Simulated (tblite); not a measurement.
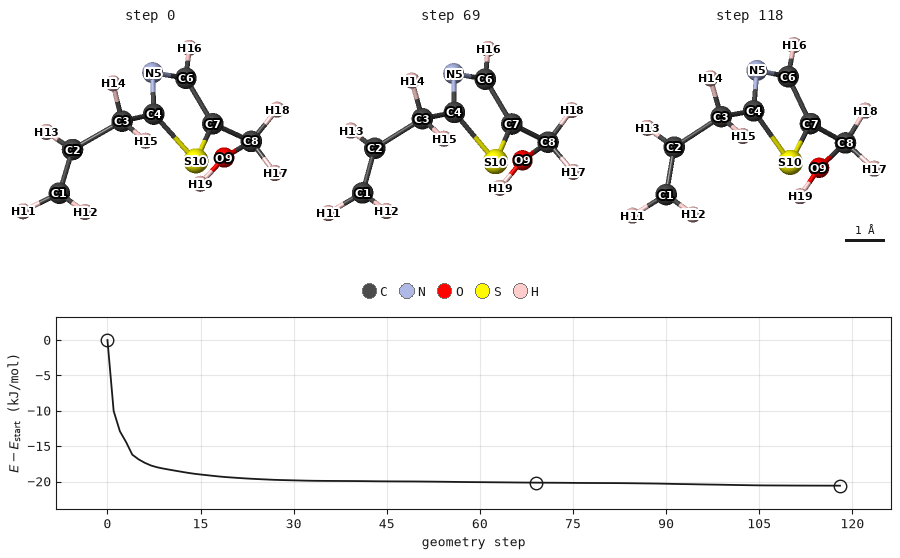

Frames of a relaxation of C₇H₉NOS, marked on the history of the run. The picture is a ball-and-stick view, seen from a free direction.

Theory: GFN2-xTB geometry optimisation, gas phase in tblite 0.8.0. 

What happens along the run?

The energy falls by 20.6 kJ/mol in 118 geometry steps. The atom that moves furthest after the best rigid fit is H11 (0.43 Å). Largest moves by element: H 0.43 Å, C 0.32 Å, O 0.31 Å, N 0.19 Å, S 0.15 Å. Some distances before and after: C4–N5 1.317 → 1.281 Å, C4–S10 1.721 → 1.756 Å, N5–C6 1.386 → 1.353 Å, C3–C4 1.515 → 1.487 Å. Among the angles between lasting bonds that change: C7–C8–O9 107.1° → 112.8°, C2–C3–C4 113.3° → 109.3°, C7–C8–H17 113.6° → 109.6°. From step 0 to 69: H11 moves most (0.25 Å), energy −20.2 kJ/mol. From step 69 to 118: H12 moves most (0.31 Å), energy −0.43 kJ/mol.

```
step  E − E(0), kJ/mol
   0              0.00
   1            -10.03
   2            -12.88
   3            -14.42
   4            -16.20
   5            -16.86
   6            -17.35
   7            -17.73
   8            -17.99
   9            -18.17
  10            -18.33
  16            -19.10
  21            -19.49
  27            -19.76
  33            -19.89
  38            -19.93
  44            -19.97
  50            -20.00
  55            -20.04
  61            -20.10
  67            -20.15
  73            -20.18
  78            -20.21
  84            -20.24
  90            -20.31
  95            -20.40
 101            -20.49
 107            -20.56
 112            -20.57
 118            -20.59
```

Time and hardware: the GFN2-xTB geometry optimisation behind this (19 atoms in its input) took 0.78 s on one thread of Arm Neoverse V2, with a peak memory of 0.18 GiB. The host was shared, so the time is rough.
